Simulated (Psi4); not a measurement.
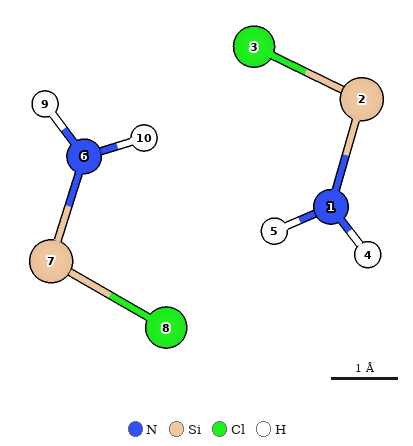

*The structure (ball-and-stick view, seen on its broad side; atoms are numbered from 1 in the order of the input).*

Bond lengths as drawn: Cl–Si 2.11 Å, H–N 1.01 Å and N–Si 1.70 Å.

**Interaction calculation, with input and output: Si₂N₂H₄Cl₂ (part 1 of 2)**

System: Si₂N₂H₄Cl₂.
Method: SCAN/aug-cc-pVDZ, RKS, dispersion D4 (Psi4 1.11).

The geometry comes from this level: GFN2-xTB.

What the program printed
```
Psi4 1.11 release

  //>>>>>>>>>>>>>>>>>>>>>>>>>>>>>>>>>>>//
  //   ManyBody Setup: N-Body Levels 2 //
  //<<<<<<<<<<<<<<<<<<<<<<<<<<<<<<<<<<<//

    Model chemistry "(auto)" (§A):          3
        Number of 1-body computations:      2 (nocp: 2, cp: 0, vmfc_compute: 0)
        Number of 2-body computations:      1 (nocp: 1, cp: 0, vmfc_compute: 0)

    -----------------------------------------------------------------------
                               Psi4 1.11 release

    h
    h
    h

    -----------------------------------------------------------------------

    Memory:     1.5 GiB
    Threads:    1
                ecpint, einsums, f̶o̶r̶t̶e̶, gauxc, gcp, g̶d̶m̶a̶, geometric, g̶p̶u̶_̶d̶f̶c̶c̶,
                i̶n̶t̶e̶g̶r̶a̶t̶o̶r̶x̶x̶, i̶p̶i̶, libefp, m̶d̶i̶, m̶p̶2̶d̶, m̶r̶c̶c̶, ooo,
                o̶p̶e̶n̶f̶e̶r̶m̶i̶o̶n̶p̶s̶i̶4̶, pcmsolver, p̶s̶i̶4̶f̶o̶c̶k̶c̶i̶, p̶s̶i̶x̶a̶s̶,
                p̶y̶e̶i̶n̶s̶u̶m̶s̶, r̶e̶s̶p̶, s̶i̶m̶i̶n̶t̶, s̶n̶s̶m̶p̶2̶,
                v̶2̶r̶d̶m̶_̶c̶a̶s̶s̶c̶f̶

   => Loading Basis Set <=

    Name: AUG-CC-PVDZ
    Role: ORBITAL
    Keyword: BASIS

   => SCAN-D4(BJ,EEQ)ATM: Empirical Dispersion <=

        a1 =       0.629309
        a2 =       6.312840
       alp =      16.000000
        s6 =       1.000000
        s8 =       1.461261
        s9 =       1.000000
        ga =       3.000000
        gc =       2.000000
        wf =       6.000000

         ---------------------------------------------------------
                                   SCF
                              RKS Reference
                        1 Threads,   1525 MiB Core
         ---------------------------------------------------------

  ==> Geometry <==

    Molecular point group: c1
    Full point group: C1

    Geometry (in Bohr), charge = 0, multiplicity = 1:

       Center              X                  Y                   Z               Mass
    ------------   -----------------  -----------------  -----------------  -----------------
         N           -3.087396749250     1.516089475932     1.719820849518    14.003074004430
         SI          -3.072978138913    -0.469880401095     4.242170589995    27.976926534650
         CL          -1.063197712705    -3.491250119522     2.592212915335    34.968852682000
         H           -3.930498060124     3.219772064339     1.766686057429     1.007825032230
         H           -2.245845013800     1.188996780877     0.027911254873     1.007825032230

  Running in c1 symmetry.

  Rotational constants: A =      0.14776  B =      0.04552  C =      0.03531 [cm^-1]
  Rotational constants: A =   4429.78957  B =   1364.77015  C =   1058.57943 [MHz]
  Nuclear repulsion =  131.189528937945482

  Charge       = 0
  Multiplicity = 1
  Electrons    = 40
  Nalpha       = 20
  Nbeta        = 20

  ==> Algorithm <==

  SCF Algorithm Type is DF.
  DIIS enabled.
  MOM disabled.
  Fractional occupation disabled.
  Guess Type is SAD.
  Energy threshold   = 1.00e-06
  Density threshold  = 1.00e-06
  Integral threshold = 1.00e-12

  ==> Primary Basis <==

  Basis Set: AUG-CC-PVDZ
    Blend: AUG-CC-PVDZ
    Number of shells: 41
    Number of basis functions: 95
    Number of Cartesian functions: 101
    Spherical Harmonics?: true
    Max angular momentum: 2

  ==> DFT Potential <==

   => LibXC <=

    Version 7.1.2

   => Composite Functional: SCAN-D4BJEEQATM <=

    Deriv               =              1
    GGA                 =           TRUE
    Meta                =           TRUE

    Exchange Hybrid     =          FALSE
    MP2 Hybrid          =          FALSE

   => Exchange Functionals <=

    1.0000   XC_MGGA_X_SCAN

   => Correlation Functionals <=

    1.0000   XC_MGGA_C_SCAN

   => LibXC Density Thresholds  <==

    XC_MGGA_C_SCAN:  1.00E-15
    XC_MGGA_X_SCAN:  1.00E-15

   => Molecular Quadrature <=

    Radial Scheme          =       TREUTLER
    Pruning Scheme         =           NONE
    Nuclear Scheme         =       TREUTLER

    Blocking Scheme        =         OCTREE
    BS radius alpha        =              1
    Pruning alpha          =              1
    Radial Points          =             75
    Spherical Points       =            302
    Total Points           =         110015
    Total Blocks           =            890
    Max Points             =            256
    Max Functions          =             95
    Weights Tolerance      =       1.00E-15

   => Loading Basis Set <=

    Name: (AUG-CC-PVDZ AUX)
    Role: JKFIT
    Keyword: DF_BASIS_SCF

  ==> Integral Setup <==

  DFHelper Memory: AOs need 0.030 GiB; user supplied 0.403 GiB.
  SCF_SUBTYPE=INCORE selected. In-core MEM_DF algorithm will be used.
  Using in-core AOs.

  ==> MemDFJK: Density-Fitted J/K Matrices <==

    J tasked:                   Yes
    K tasked:                    No
    wK tasked:                   No
    Memory [MiB]:               412
    Algorithm:                 Core
    Schwarz Cutoff:           1E-12
    Mask sparsity (%):       0.0000
    Fitting Condition:        1E-10

   => Auxiliary Basis Set <=

  Basis Set: (AUG-CC-PVDZ AUX)
    Blend: AUG-CC-PVDZ-JKFIT
    Number of shells: 132
    Number of basis functions: 406
    Number of Cartesian functions: 471
    Spherical Harmonics?: true
    Max angular momentum: 3

  Cached 100.0% of DFT collocation blocks in 0.715 [GiB].

  Minimum eigenvalue in the overlap matrix is 1.0633722274E-03.
  Reciprocal condition number of the overlap matrix is 1.3434785002E-04.
    Using symmetric orthogonalization.

  ==> Pre-Iterations <==

  SCF Guess: Superposition of Atomic Densities via on-the-fly atomic UHF (no occupation information).

   -------------------------
    Irrep   Nso     Nmo
   -------------------------
     A         95      95
   -------------------------
    Total      95      95
   -------------------------

  ==> Iterations <==

                           Total Energy        Delta E     RMS |[F,P]|

   @DF-RKS iter SAD:  -805.33709693046740   -8.05337e+02   0.00000e+00
   @DF-RKS iter   1:  -805.36821721582794   -3.11203e-02   9.65338e-03 ADIIS/DIIS
   @DF-RKS iter   2:  -803.83812084533201    1.53010e+00   1.71093e-02 ADIIS/DIIS
   @DF-RKS iter   3:  -805.70412029246961   -1.86600e+00   2.47039e-03 ADIIS/DIIS
   @DF-RKS iter   4:  -805.74131712437588   -3.71968e-02   1.15401e-03 ADIIS/DIIS
   @DF-RKS iter   5:  -805.74952316205417   -8.20604e-03   2.05659e-04 ADIIS/DIIS
   @DF-RKS iter   6:  -805.74976303937149   -2.39877e-04   8.59106e-05 DIIS
   @DF-RKS iter   7:  -805.74980520302336   -4.21637e-05   2.67975e-05 DIIS
   @DF-RKS iter   8:  -805.74980943574838   -4.23273e-06   5.55989e-06 DIIS
   @DF-RKS iter   9:  -805.74980962362156   -1.87873e-07   8.68237e-07 DIIS
  Energy and wave function converged.

  ==> Post-Iterations <==

   Electrons on quadrature grid:
      Ntotal   =   40.0000087400 ; deviation = 8.740e-06

    Orbital Energies [Eh]
    ---------------------

    Doubly Occupied:

       1A   -101.257307     2A    -65.890499     3A    -14.181988
       4A     -9.383262     5A     -7.120397     6A     -7.115706
       7A     -7.114040     8A     -5.253258     9A     -3.595855
      10A     -3.594639    11A     -3.589298    12A     -0.853285
      13A     -0.775452    14A     -0.500523    15A     -0.489927
      16A     -0.379727    17A     -0.320152    18A     -0.301453
      19A     -0.277613    20A     -0.232781

    Virtual:

      21A     -0.087539    22A     -0.019145    23A     -0.001638
      24A      0.030669    25A      0.041646    26A      0.052513
      27A      0.055461    28A      0.083121    29A      0.094594
      30A      0.096205    31A      0.114161    32A      0.120124
      33A      0.127597    34A      0.129418    35A      0.149643
      36A      0.155191    37A      0.166679    38A      0.190081
      39A      0.194792    40A      0.212248    41A      0.220250
      42A      0.274227    43A      0.291419    44A      0.293533
      45A      0.313684    46A      0.343504    47A      0.362944
      48A      0.381364    49A      0.395563    50A      0.397831
      51A      0.411551    52A      0.437322    53A      0.444661
      54A      0.463673    55A      0.505710    56A      0.512427
      57A      0.548230    58A      0.548704    59A      0.579590
      60A      0.583176    61A      0.587115    62A      0.639583
      63A      0.669028    64A      0.714461    65A      0.748096
      66A      0.766643    67A      0.780894    68A      0.795569
      69A      0.836790    70A      0.848754    71A      0.965354
      72A      1.056677    73A      1.092945    74A      1.108037
      75A      1.184682    76A      1.190205    77A      1.231182
      78A      1.260101    79A      1.289360    80A      1.357271
      81A      1.456350    82A      1.702493    83A      1.766218
      84A      1.821466    85A      1.844193    86A      1.986195
      87A      2.038560    88A      2.113628    89A      2.169517
      90A      2.277746    91A      2.357950    92A      2.454982
      93A      2.640656    94A      3.005880    95A      3.173083

    Final Occupation by Irrep:
              A
    DOCC [    20 ]
    NA   [    20 ]
    NB   [    20 ]

  @DF-RKS Final Energy:  -805.74980962362156

   => Energetics <=

    Nuclear Repulsion Energy =            131.1895289379454823
    One-Electron Energy =               -1373.3524290866785122
    Two-Electron Energy =                 493.2714897495657169
    DFT Exchange-Correlation Energy =     -56.8579361679015705
    Empirical Dispersion Energy =          -0.0004630565525226
    VV10 Nonlocal Energy =                  0.0000000000000000
    Total Energy =                       -805.7498096236215588

Computation Completed

Properties will be evaluated at   0.000000,   0.000000,   0.000000 [a0]

Properties computed using the SCF density matrix

 Multipole Moments:

 ------------------------------------------------------------------------------------
     Multipole            Electronic (a.u.)      Nuclear  (a.u.)        Total (a.u.)
 ------------------------------------------------------------------------------------

 L = 1.  Multiply by 2.5417464519 to convert [e a0] to [Debye]
 Dipole X            :         88.6276221          -88.8841754           -0.2565533
 Dipole Y            :         51.8625828          -50.9081825            0.9544003
 Dipole Z            :       -117.7704772          117.2913511           -0.4791261
 Magnitude           :                                                    1.0982993

 ------------------------------------------------------------------------------------

	total time  =          7 seconds =       0.12 minutes

    Psi4 run time: 0:00:07.29

    -----------------------------------------------------------------------
                               Psi4 1.11 release

    h
    h
    h

    -----------------------------------------------------------------------

    Memory:     1.5 GiB
    Threads:    1
                ecpint, einsums, f̶o̶r̶t̶e̶, gauxc, gcp, g̶d̶m̶a̶, geometric, g̶p̶u̶_̶d̶f̶c̶c̶,
                i̶n̶t̶e̶g̶r̶a̶t̶o̶r̶x̶x̶, i̶p̶i̶, libefp, m̶d̶i̶, m̶p̶2̶d̶, m̶r̶c̶c̶, ooo,
                o̶p̶e̶n̶f̶e̶r̶m̶i̶o̶n̶p̶s̶i̶4̶, pcmsolver, p̶s̶i̶4̶f̶o̶c̶k̶c̶i̶, p̶s̶i̶x̶a̶s̶,
                p̶y̶e̶i̶n̶s̶u̶m̶s̶, r̶e̶s̶p̶, s̶i̶m̶i̶n̶t̶, s̶n̶s̶m̶p̶2̶,
                v̶2̶r̶d̶m̶_̶c̶a̶s̶s̶c̶f̶

  ==> Geometry <==

    Molecular point group: c1
    Full point group: C1

    Geometry (in Bohr), charge = 0, multiplicity = 1:

       Center              X                  Y                   Z               Mass
    ------------   -----------------  -----------------  -----------------  -----------------
         N            2.978340654550    -1.194854931866    -1.169116862037    14.003074004430
         SI           3.330982446822     1.148707819882    -3.333023351037    27.976926534650
         CL          -0.474491332841     2.301213989276    -3.582523891382    34.968852682000
         H            4.437870627548    -2.250418151024    -0.559888056451     1.007825032230
         H            1.335790706302    -1.705855773451    -0.320762112535     1.007825032230

  Running in c1 symmetry.

  Rotational constants: A =      0.15056  B =      0.05457  C =      0.04057 [cm^-1]
  Rotational constants: A =   4513.72568  B =   1636.03229  C =   1216.19441 [MHz]
  Nuclear repulsion =  131.214858898229153

  Charge       = 0
  Multiplicity = 1
  Electrons    = 40
  Nalpha       = 20
  Nbeta        = 20

   => Molecular Quadrature <=

    Radial Scheme          =       TREUTLER
    Pruning Scheme         =           NONE
    Nuclear Scheme         =       TREUTLER

    Blocking Scheme        =         OCTREE
    BS radius alpha        =              1
    Pruning alpha          =              1
    Radial Points          =             75
    Spherical Points       =            302
    Total Points           =         110021
    Total Blocks           =            891
    Max Points             =            256
    Max Functions          =             95
    Weights Tolerance      =       1.00E-15

  ==> MemDFJK: Density-Fitted J/K Matrices <==

    J tasked:                   Yes
    K tasked:                    No
    wK tasked:                   No
    Memory [MiB]:               413
    Algorithm:                 Core
    Schwarz Cutoff:           1E-12
    Mask sparsity (%):       0.0000
    Fitting Condition:        1E-10

   => Auxiliary Basis Set <=

  Basis Set: (AUG-CC-PVDZ AUX)
    Blend: AUG-CC-PVDZ-JKFIT
    Number of shells: 132
    Number of basis functions: 406
    Number of Cartesian functions: 471
    Spherical Harmonics?: true
    Max angular momentum: 3

  Cached 100.0% of DFT collocation blocks in 0.714 [GiB].

  Minimum eigenvalue in the overlap matrix is 1.0625416709E-03.
  Reciprocal condition number of the overlap matrix is 1.3426121982E-04.
    Using symmetric orthogonalization.

  ==> Iterations <==

                           Total Energy        Delta E     RMS |[F,P]|
```

The Psi4 run behind this (10 atoms in its input) took 59 s of wall time on one thread of Intel Xeon Platinum 8581C (Emerald Rapids). The host was shared with other jobs, which can slow a run.
